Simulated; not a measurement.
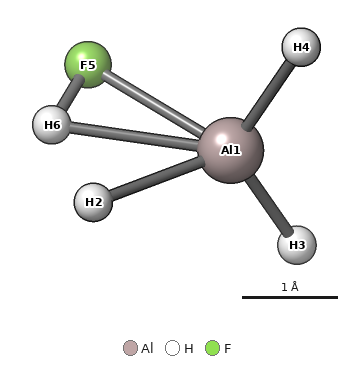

*The starting structure (ball-and-stick view, seen at a tilt; atoms are numbered from 1 in the order of the input). Sticks mark near contacts.*

Bond lengths as drawn: Al–F 2.01 Å, Al–H 1.57 to 1.92 Å and F–H 1.03 Å.

**Molecular dynamics, with input and output: AlH4F (part 1 of 5)**

System: AlH4F.
Method: RKS B3LYP/def2-TZVP.

It belongs to a series of runs on one base structure; here: dynamics from the highest image of the converged band. Figures and captions count atoms from 1; the log counts them from 0 in places.

### The program's output
```
Engine: dft, aarch64-unknown-linux-gnu
Functional definition: B3LYP
  parameter a0 = 0.2
  parameter ax = 0.72
  parameter ac = 0.81
  exchange = (1 - a0 - ax)*slater_x + ax*b88_x + a0*exact_x
  correlation = (1 - ac)*vwn_rpa_c + ac*lyp_c
591 factors; their error is unknown
mean field evaluation 1: about -9379.3773 eV, gradient 2.9e1 eV
mean field evaluation 2: about -9378.0687 eV, gradient 4.5e1 eV
mean field evaluation 4: about -9380.7456 eV, gradient 3.9e-1 eV
mean field evaluation 8: about -9380.7619 eV, gradient 2.3e-3 eV
mean field -9380.76194180 eV, -344.7366428522 hartree, gradient 7.7e-6 eV, S^2 0.000000; 0 other end points of the search recorded, 0 dependent functions left out
the calculation of the forces begins
reference -9380.76217531 eV, -344.7366514335 hartree; 13, 13 occupied and 79, 79 virtual orbitals, 591 factors
md step     0: t =     0.00 fs  T =   100.0 K  F+E_penalty+E_count = -9380.76194180 eV  E_kin = 0.051704 eV  conserved = -9380.71023780 eV  (22 SCF iters)
these checks for a lower state are left out or cut short: starts, cluster_reference, orbital_swaps, neighbouring_geometries, increment
591 factors; their error is unknown
mean field evaluation 16: about -9380.7613 eV, gradient 1.8e-1 eV
mean field -9380.76132059 eV, -344.7366200234 hartree, gradient 8.1e-6 eV, S^2 0.000000; 0 other end points of the search recorded, 0 dependent functions left out
the calculation of the forces begins
reference -9380.76155397 eV, -344.7366285997 hartree; 13, 13 occupied and 79, 79 virtual orbitals, 591 factors
md step     1: t =     0.50 fs  T =    98.8 K  F+E_penalty+E_count = -9380.76132059 eV  E_kin = 0.051090 eV  conserved = -9380.71023034 eV  (29 SCF iters)
[... from here on the SCF iterations and repeated set-up lines of each step are left out, up to the last step ...]
md step     2: t =     1.00 fs  T =    95.8 K  F+E_penalty+E_count = -9380.75972318 eV  E_kin = 0.049508 eV  conserved = -9380.71021512 eV  (29 SCF iters)
md step     3: t =     1.50 fs  T =    91.3 K  F+E_penalty+E_count = -9380.75738632 eV  E_kin = 0.047191 eV  conserved = -9380.71019492 eV  (29 SCF iters)
md step     4: t =     2.00 fs  T =    86.0 K  F+E_penalty+E_count = -9380.75462646 eV  E_kin = 0.044453 eV  conserved = -9380.71017314 eV  (29 SCF iters)
md step     5: t =     2.50 fs  T =    80.5 K  F+E_penalty+E_count = -9380.75178572 eV  E_kin = 0.041632 eV  conserved = -9380.71015327 eV  (29 SCF iters)
md step     6: t =     3.00 fs  T =    75.5 K  F+E_penalty+E_count = -9380.74917672 eV  E_kin = 0.039038 eV  conserved = -9380.71013837 eV  (29 SCF iters)
md step     7: t =     3.50 fs  T =    71.4 K  F+E_penalty+E_count = -9380.74703375 eV  E_kin = 0.036903 eV  conserved = -9380.71013078 eV  (29 SCF iters)
md step     8: t =     4.00 fs  T =    68.4 K  F+E_penalty+E_count = -9380.74547634 eV  E_kin = 0.035345 eV  conserved = -9380.71013171 eV  (29 SCF iters)
md step     9: t =     4.50 fs  T =    66.4 K  F+E_penalty+E_count = -9380.74449048 eV  E_kin = 0.034349 eV  conserved = -9380.71014115 eV  (28 SCF iters)
md step    10: t =     5.00 fs  T =    65.3 K  F+E_penalty+E_count = -9380.74393099 eV  E_kin = 0.033773 eV  conserved = -9380.71015755 eV  (28 SCF iters)
md step    11: t =     5.50 fs  T =    64.5 K  F+E_penalty+E_count = -9380.74354849 eV  E_kin = 0.033371 eV  conserved = -9380.71017767 eV  (28 SCF iters)
md step    12: t =     6.00 fs  T =    63.5 K  F+E_penalty+E_count = -9380.74304228 eV  E_kin = 0.032845 eV  conserved = -9380.71019683 eV  (28 SCF iters)
md step    13: t =     6.50 fs  T =    61.7 K  F+E_penalty+E_count = -9380.74213531 eV  E_kin = 0.031926 eV  conserved = -9380.71020946 eV  (28 SCF iters)
md step    14: t =     7.00 fs  T =    58.9 K  F+E_penalty+E_count = -9380.74066108 eV  E_kin = 0.030451 eV  conserved = -9380.71021031 eV  (28 SCF iters)
md step    15: t =     7.50 fs  T =    55.0 K  F+E_penalty+E_count = -9380.73864188 eV  E_kin = 0.028445 eV  conserved = -9380.71019649 eV  (23 SCF iters)
md step    16: t =     8.00 fs  T =    50.6 K  F+E_penalty+E_count = -9380.73632774 eV  E_kin = 0.026158 eV  conserved = -9380.71016935 eV  (28 SCF iters)
md step    17: t =     8.50 fs  T =    46.5 K  F+E_penalty+E_count = -9380.73416718 eV  E_kin = 0.024031 eV  conserved = -9380.71013617 eV  (28 SCF iters)
md step    18: t =     9.00 fs  T =    43.7 K  F+E_penalty+E_count = -9380.73269346 eV  E_kin = 0.022585 eV  conserved = -9380.71010797 eV  (28 SCF iters)
md step    19: t =     9.50 fs  T =    43.0 K  F+E_penalty+E_count = -9380.73235115 eV  E_kin = 0.022255 eV  conserved = -9380.71009620 eV  (28 SCF iters)
md step    20: t =    10.00 fs  T =    44.9 K  F+E_penalty+E_count = -9380.73332181 eV  E_kin = 0.023214 eV  conserved = -9380.71010735 eV  (29 SCF iters)
md step    21: t =    10.50 fs  T =    48.9 K  F+E_penalty+E_count = -9380.73542846 eV  E_kin = 0.025289 eV  conserved = -9380.71013926 eV  (29 SCF iters)
md step    22: t =    11.00 fs  T =    54.1 K  F+E_penalty+E_count = -9380.73817216 eV  E_kin = 0.027991 eV  conserved = -9380.71018154 eV  (29 SCF iters)
md step    23: t =    11.50 fs  T =    59.3 K  F+E_penalty+E_count = -9380.74089401 eV  E_kin = 0.030674 eV  conserved = -9380.71021988 eV  (28 SCF iters)
md step    24: t =    12.00 fs  T =    63.4 K  F+E_penalty+E_count = -9380.74299660 eV  E_kin = 0.032755 eV  conserved = -9380.71024194 eV  (28 SCF iters)
md step    25: t =    12.50 fs  T =    65.6 K  F+E_penalty+E_count = -9380.74413619 eV  E_kin = 0.033895 eV  conserved = -9380.71024165 eV  (28 SCF iters)
md step    26: t =    13.00 fs  T =    66.0 K  F+E_penalty+E_count = -9380.74431927 eV  E_kin = 0.034099 eV  conserved = -9380.71022041 eV  (28 SCF iters)
md step    27: t =    13.50 fs  T =    65.2 K  F+E_penalty+E_count = -9380.74388300 eV  E_kin = 0.033698 eV  conserved = -9380.71018535 eV  (28 SCF iters)
md step    28: t =    14.00 fs  T =    64.3 K  F+E_penalty+E_count = -9380.74338190 eV  E_kin = 0.033235 eV  conserved = -9380.71014706 eV  (28 SCF iters)
md step    29: t =    14.50 fs  T =    64.4 K  F+E_penalty+E_count = -9380.74342097 eV  E_kin = 0.033304 eV  conserved = -9380.71011653 eV  (28 SCF iters)
md step    30: t =    15.00 fs  T =    66.5 K  F+E_penalty+E_count = -9380.74448080 eV  E_kin = 0.034378 eV  conserved = -9380.71010302 eV  (28 SCF iters)
md step    31: t =    15.50 fs  T =    70.9 K  F+E_penalty+E_count = -9380.74677089 eV  E_kin = 0.036659 eV  conserved = -9380.71011225 eV  (28 SCF iters)
md step    32: t =    16.00 fs  T =    77.4 K  F+E_penalty+E_count = -9380.75014151 eV  E_kin = 0.039997 eV  conserved = -9380.71014478 eV  (23 SCF iters)
md step    33: t =    16.50 fs  T =    84.9 K  F+E_penalty+E_count = -9380.75408072 eV  E_kin = 0.043886 eV  conserved = -9380.71019438 eV  (28 SCF iters)
md step    34: t =    17.00 fs  T =    92.0 K  F+E_penalty+E_count = -9380.75781933 eV  E_kin = 0.047571 eV  conserved = -9380.71024784 eV  (28 SCF iters)
md step    35: t =    17.50 fs  T =    97.2 K  F+E_penalty+E_count = -9380.76054786 eV  E_kin = 0.050262 eV  conserved = -9380.71028596 eV  (28 SCF iters)
md step    36: t =    18.00 fs  T =    99.5 K  F+E_penalty+E_count = -9380.76171494 eV  E_kin = 0.051425 eV  conserved = -9380.71028990 eV  (28 SCF iters)
md step    37: t =    18.50 fs  T =    98.8 K  F+E_penalty+E_count = -9380.76130997 eV  E_kin = 0.051059 eV  conserved = -9380.71025087 eV  (28 SCF iters)
md step    38: t =    19.00 fs  T =    96.3 K  F+E_penalty+E_count = -9380.75998037 eV  E_kin = 0.049801 eV  conserved = -9380.71017986 eV  (28 SCF iters)
md step    39: t =    19.50 fs  T =    94.3 K  F+E_penalty+E_count = -9380.75884623 eV  E_kin = 0.048738 eV  conserved = -9380.71010826 eV  (28 SCF iters)
md step    40: t =    20.00 fs  T =    94.7 K  F+E_penalty+E_count = -9380.75901335 eV  E_kin = 0.048939 eV  conserved = -9380.71007416 eV  (28 SCF iters)
md step    41: t =    20.50 fs  T =    98.4 K  F+E_penalty+E_count = -9380.76099996 eV  E_kin = 0.050901 eV  conserved = -9380.71009903 eV  (28 SCF iters)
md step    42: t =    21.00 fs  T =   104.9 K  F+E_penalty+E_count = -9380.76442080 eV  E_kin = 0.054249 eV  conserved = -9380.71017222 eV  (26 SCF iters)
md step    43: t =    21.50 fs  T =   112.0 K  F+E_penalty+E_count = -9380.76815285 eV  E_kin = 0.057896 eV  conserved = -9380.71025672 eV  (26 SCF iters)
md step    44: t =    22.00 fs  T =   117.2 K  F+E_penalty+E_count = -9380.77089672 eV  E_kin = 0.060585 eV  conserved = -9380.71031181 eV  (26 SCF iters)
md step    45: t =    22.50 fs  T =   118.9 K  F+E_penalty+E_count = -9380.77179918 eV  E_kin = 0.061484 eV  conserved = -9380.71031493 eV  (26 SCF iters)
md step    46: t =    23.00 fs  T =   117.1 K  F+E_penalty+E_count = -9380.77080714 eV  E_kin = 0.060538 eV  conserved = -9380.71026930 eV  (26 SCF iters)
md step    47: t =    23.50 fs  T =   113.0 K  F+E_penalty+E_count = -9380.76862828 eV  E_kin = 0.058431 eV  conserved = -9380.71019737 eV  (26 SCF iters)
md step    48: t =    24.00 fs  T =   108.8 K  F+E_penalty+E_count = -9380.76638704 eV  E_kin = 0.056258 eV  conserved = -9380.71012876 eV  (26 SCF iters)
md step    49: t =    24.50 fs  T =   106.5 K  F+E_penalty+E_count = -9380.76516114 eV  E_kin = 0.055072 eV  conserved = -9380.71008923 eV  (23 SCF iters)
md step    50: t =    25.00 fs  T =   107.3 K  F+E_penalty+E_count = -9380.76557199 eV  E_kin = 0.055478 eV  conserved = -9380.71009390 eV  (26 SCF iters)
md step    51: t =    25.50 fs  T =   111.0 K  F+E_penalty+E_count = -9380.76754526 eV  E_kin = 0.057402 eV  conserved = -9380.71014335 eV  (26 SCF iters)
md step    52: t =    26.00 fs  T =   116.2 K  F+E_penalty+E_count = -9380.77030752 eV  E_kin = 0.060086 eV  conserved = -9380.71022198 eV  (26 SCF iters)
md step    53: t =    26.50 fs  T =   120.6 K  F+E_penalty+E_count = -9380.77264259 eV  E_kin = 0.062343 eV  conserved = -9380.71029969 eV  (26 SCF iters)
md step    54: t =    27.00 fs  T =   121.9 K  F+E_penalty+E_count = -9380.77337144 eV  E_kin = 0.063032 eV  conserved = -9380.71033983 eV  (26 SCF iters)
md step    55: t =    27.50 fs  T =   119.1 K  F+E_penalty+E_count = -9380.77191910 eV  E_kin = 0.061604 eV  conserved = -9380.71031551 eV  (26 SCF iters)
md step    56: t =    28.00 fs  T =   113.1 K  F+E_penalty+E_count = -9380.76871195 eV  E_kin = 0.058483 eV  conserved = -9380.71022907 eV  (26 SCF iters)
md step    57: t =    28.50 fs  T =   106.4 K  F+E_penalty+E_count = -9380.76511486 eV  E_kin = 0.054994 eV  conserved = -9380.71012112 eV  (26 SCF iters)
md step    58: t =    29.00 fs  T =   102.0 K  F+E_penalty+E_count = -9380.76279568 eV  E_kin = 0.052743 eV  conserved = -9380.71005305 eV  (26 SCF iters)
md step    59: t =    29.50 fs  T =   102.0 K  F+E_penalty+E_count = -9380.76279507 eV  E_kin = 0.052728 eV  conserved = -9380.71006756 eV  (26 SCF iters)
md step    60: t =    30.00 fs  T =   105.9 K  F+E_penalty+E_count = -9380.76489003 eV  E_kin = 0.054733 eV  conserved = -9380.71015670 eV  (26 SCF iters)
md step    61: t =    30.50 fs  T =   111.1 K  F+E_penalty+E_count = -9380.76771601 eV  E_kin = 0.057449 eV  conserved = -9380.71026701 eV  (26 SCF iters)
md step    62: t =    31.00 fs  T =   114.6 K  F+E_penalty+E_count = -9380.76957173 eV  E_kin = 0.059235 eV  conserved = -9380.71033723 eV  (26 SCF iters)
md step    63: t =    31.50 fs  T =   114.1 K  F+E_penalty+E_count = -9380.76935403 eV  E_kin = 0.059019 eV  conserved = -9380.71033531 eV  (26 SCF iters)
md step    64: t =    32.00 fs  T =   109.8 K  F+E_penalty+E_count = -9380.76706513 eV  E_kin = 0.056796 eV  conserved = -9380.71026949 eV  (26 SCF iters)
md step    65: t =    32.50 fs  T =   103.5 K  F+E_penalty+E_count = -9380.76370657 eV  E_kin = 0.053531 eV  conserved = -9380.71017515 eV  (26 SCF iters)
md step    66: t =    33.00 fs  T =    98.0 K  F+E_penalty+E_count = -9380.76074067 eV  E_kin = 0.050647 eV  conserved = -9380.71009403 eV  (26 SCF iters)
md step    67: t =    33.50 fs  T =    95.5 K  F+E_penalty+E_count = -9380.75943511 eV  E_kin = 0.049377 eV  conserved = -9380.71005822 eV  (23 SCF iters)
md step    68: t =    34.00 fs  T =    97.2 K  F+E_penalty+E_count = -9380.76035083 eV  E_kin = 0.050269 eV  conserved = -9380.71008152 eV  (26 SCF iters)
md step    69: t =    34.50 fs  T =   102.4 K  F+E_penalty+E_count = -9380.76312143 eV  E_kin = 0.052965 eV  conserved = -9380.71015614 eV  (26 SCF iters)
md step    70: t =    35.00 fs  T =   108.9 K  F+E_penalty+E_count = -9380.76658268 eV  E_kin = 0.056329 eV  conserved = -9380.71025322 eV  (26 SCF iters)
md step    71: t =    35.50 fs  T =   113.9 K  F+E_penalty+E_count = -9380.76923726 eV  E_kin = 0.058908 eV  conserved = -9380.71032938 eV  (26 SCF iters)
md step    72: t =    36.00 fs  T =   115.3 K  F+E_penalty+E_count = -9380.76993866 eV  E_kin = 0.059596 eV  conserved = -9380.71034238 eV  (26 SCF iters)
md step    73: t =    36.50 fs  T =   112.7 K  F+E_penalty+E_count = -9380.76853396 eV  E_kin = 0.058258 eV  conserved = -9380.71027554 eV  (26 SCF iters)
md step    74: t =    37.00 fs  T =   108.2 K  F+E_penalty+E_count = -9380.76609340 eV  E_kin = 0.055936 eV  conserved = -9380.71015741 eV  (26 SCF iters)
md step    75: t =    37.50 fs  T =   105.2 K  F+E_penalty+E_count = -9380.76444749 eV  E_kin = 0.054392 eV  conserved = -9380.71005554 eV  (26 SCF iters)
md step    76: t =    38.00 fs  T =   106.6 K  F+E_penalty+E_count = -9380.76515382 eV  E_kin = 0.055118 eV  conserved = -9380.71003571 eV  (26 SCF iters)
md step    77: t =    38.50 fs  T =   112.9 K  F+E_penalty+E_count = -9380.76851103 eV  E_kin = 0.058398 eV  conserved = -9380.71011323 eV  (26 SCF iters)
md step    78: t =    39.00 fs  T =   122.0 K  F+E_penalty+E_count = -9380.77333352 eV  E_kin = 0.063093 eV  conserved = -9380.71024019 eV  (26 SCF iters)
md step    79: t =    39.50 fs  T =   130.2 K  F+E_penalty+E_count = -9380.77766919 eV  E_kin = 0.067328 eV  conserved = -9380.71034168 eV  (26 SCF iters)
md step    80: t =    40.00 fs  T =   134.5 K  F+E_penalty+E_count = -9380.77993351 eV  E_kin = 0.069567 eV  conserved = -9380.71036651 eV  (26 SCF iters)
md step    81: t =    40.50 fs  T =   134.2 K  F+E_penalty+E_count = -9380.77970685 eV  E_kin = 0.069395 eV  conserved = -9380.71031170 eV  (26 SCF iters)
md step    82: t =    41.00 fs  T =   130.7 K  F+E_penalty+E_count = -9380.77780685 eV  E_kin = 0.067594 eV  conserved = -9380.71021284 eV  (26 SCF iters)
md step    83: t =    41.50 fs  T =   126.9 K  F+E_penalty+E_count = -9380.77575507 eV  E_kin = 0.065636 eV  conserved = -9380.71011893 eV  (26 SCF iters)
md step    84: t =    42.00 fs  T =   125.6 K  F+E_penalty+E_count = -9380.77501317 eV  E_kin = 0.064943 eV  conserved = -9380.71007059 eV  (27 SCF iters)
md step    85: t =    42.50 fs  T =   128.1 K  F+E_penalty+E_count = -9380.77633723 eV  E_kin = 0.066250 eV  conserved = -9380.71008758 eV  (23 SCF iters)
md step    86: t =    43.00 fs  T =   134.0 K  F+E_penalty+E_count = -9380.77946050 eV  E_kin = 0.069296 eV  conserved = -9380.71016417 eV  (27 SCF iters)
md step    87: t =    43.50 fs  T =   141.0 K  F+E_penalty+E_count = -9380.78318769 eV  E_kin = 0.072918 eV  conserved = -9380.71026975 eV  (26 SCF iters)
md step    88: t =    44.00 fs  T =   146.1 K  F+E_penalty+E_count = -9380.78588769 eV  E_kin = 0.075532 eV  conserved = -9380.71035613 eV  (26 SCF iters)
md step    89: t =    44.50 fs  T =   146.8 K  F+E_penalty+E_count = -9380.78625412 eV  E_kin = 0.075879 eV  conserved = -9380.71037513 eV  (26 SCF iters)
md step    90: t =    45.00 fs  T =   142.6 K  F+E_penalty+E_count = -9380.78404106 eV  E_kin = 0.073735 eV  conserved = -9380.71030621 eV  (26 SCF iters)
md step    91: t =    45.50 fs  T =   135.7 K  F+E_penalty+E_count = -9380.78035068 eV  E_kin = 0.070171 eV  conserved = -9380.71017923 eV  (26 SCF iters)
md step    92: t =    46.00 fs  T =   129.7 K  F+E_penalty+E_count = -9380.77714846 eV  E_kin = 0.067080 eV  conserved = -9380.71006815 eV  (27 SCF iters)
md step    93: t =    46.50 fs  T =   127.8 K  F+E_penalty+E_count = -9380.77613258 eV  E_kin = 0.066087 eV  conserved = -9380.71004531 eV  (27 SCF iters)
md step    94: t =    47.00 fs  T =   130.6 K  F+E_penalty+E_count = -9380.77764932 eV  E_kin = 0.067523 eV  conserved = -9380.71012679 eV  (27 SCF iters)
md step    95: t =    47.50 fs  T =   135.8 K  F+E_penalty+E_count = -9380.78045500 eV  E_kin = 0.070196 eV  conserved = -9380.71025908 eV  (26 SCF iters)
md step    96: t =    48.00 fs  T =   139.6 K  F+E_penalty+E_count = -9380.78251605 eV  E_kin = 0.072155 eV  conserved = -9380.71036074 eV  (26 SCF iters)
md step    97: t =    48.50 fs  T =   139.0 K  F+E_penalty+E_count = -9380.78224143 eV  E_kin = 0.071863 eV  conserved = -9380.71037860 eV  (26 SCF iters)
md step    98: t =    49.00 fs  T =   133.5 K  F+E_penalty+E_count = -9380.77931253 eV  E_kin = 0.069000 eV  conserved = -9380.71031302 eV  (26 SCF iters)
md step    99: t =    49.50 fs  T =   124.8 K  F+E_penalty+E_count = -9380.77470822 eV  E_kin = 0.064503 eV  conserved = -9380.71020493 eV  (26 SCF iters)
md step   100: t =    50.00 fs  T =   116.0 K  F+E_penalty+E_count = -9380.77008962 eV  E_kin = 0.059982 eV  conserved = -9380.71010753 eV  (26 SCF iters)
md step   101: t =    50.50 fs  T =   110.1 K  F+E_penalty+E_count = -9380.76697086 eV  E_kin = 0.056908 eV  conserved = -9380.71006257 eV  (27 SCF iters)
md step   102: t =    51.00 fs  T =   108.2 K  F+E_penalty+E_count = -9380.76605359 eV  E_kin = 0.055966 eV  conserved = -9380.71008793 eV  (27 SCF iters)
md step   103: t =    51.50 fs  T =   109.8 K  F+E_penalty+E_count = -9380.76693991 eV  E_kin = 0.056767 eV  conserved = -9380.71017333 eV  (24 SCF iters)
md step   104: t =    52.00 fs  T =   112.2 K  F+E_penalty+E_count = -9380.76829875 eV  E_kin = 0.058016 eV  conserved = -9380.71028240 eV  (27 SCF iters)
md step   105: t =    52.50 fs  T =   112.3 K  F+E_penalty+E_count = -9380.76845045 eV  E_kin = 0.058088 eV  conserved = -9380.71036207 eV  (26 SCF iters)
md step   106: t =    53.00 fs  T =   108.0 K  F+E_penalty+E_count = -9380.76619975 eV  E_kin = 0.055836 eV  conserved = -9380.71036406 eV  (26 SCF iters)
md step   107: t =    53.50 fs  T =    99.2 K  F+E_penalty+E_count = -9380.76156818 eV  E_kin = 0.051293 eV  conserved = -9380.71027507 eV  (26 SCF iters)
md step   108: t =    54.00 fs  T =    88.6 K  F+E_penalty+E_count = -9380.75596630 eV  E_kin = 0.045829 eV  conserved = -9380.71013740 eV  (27 SCF iters)
md step   109: t =    54.50 fs  T =    80.2 K  F+E_penalty+E_count = -9380.75152063 eV  E_kin = 0.041487 eV  conserved = -9380.71003374 eV  (27 SCF iters)
md step   110: t =    55.00 fs  T =    76.9 K  F+E_penalty+E_count = -9380.74981569 eV  E_kin = 0.039783 eV  conserved = -9380.71003235 eV  (27 SCF iters)
md step   111: t =    55.50 fs  T =    78.8 K  F+E_penalty+E_count = -9380.75087287 eV  E_kin = 0.040739 eV  conserved = -9380.71013376 eV  (27 SCF iters)
md step   112: t =    56.00 fs  T =    82.9 K  F+E_penalty+E_count = -9380.75314309 eV  E_kin = 0.042873 eV  conserved = -9380.71027014 eV  (26 SCF iters)
md step   113: t =    56.50 fs  T =    85.4 K  F+E_penalty+E_count = -9380.75452172 eV  E_kin = 0.044164 eV  conserved = -9380.71035818 eV  (26 SCF iters)
md step   114: t =    57.00 fs  T =    83.7 K  F+E_penalty+E_count = -9380.75361552 eV  E_kin = 0.043261 eV  conserved = -9380.71035456 eV  (26 SCF iters)
md step   115: t =    57.50 fs  T =    77.7 K  F+E_penalty+E_count = -9380.75042991 eV  E_kin = 0.040158 eV  conserved = -9380.71027227 eV  (26 SCF iters)
md step   116: t =    58.00 fs  T =    69.7 K  F+E_penalty+E_count = -9380.74620138 eV  E_kin = 0.036041 eV  conserved = -9380.71016022 eV  (26 SCF iters)
md step   117: t =    58.50 fs  T =    63.0 K  F+E_penalty+E_count = -9380.74265485 eV  E_kin = 0.032582 eV  conserved = -9380.71007274 eV  (27 SCF iters)
md step   118: t =    59.00 fs  T =    60.2 K  F+E_penalty+E_count = -9380.74115126 eV  E_kin = 0.031104 eV  conserved = -9380.71004745 eV  (27 SCF iters)
md step   119: t =    59.50 fs  T =    61.9 K  F+E_penalty+E_count = -9380.74208561 eV  E_kin = 0.031991 eV  conserved = -9380.71009489 eV  (27 SCF iters)
```

The B3LYP/def2-TZVP dynamics run behind this (6 atoms in its input) took 3.1 min of wall time on 2 threads of Arm Neoverse V1, with a peak memory of 0.13 GiB. Launch command: `dft run input.yaml --threads 2 --pin off --max-ram 3072MiB --backend cpu --events-out ev --progress --plain --runs-dir out`. The host was shared with other jobs. The program was a development build.
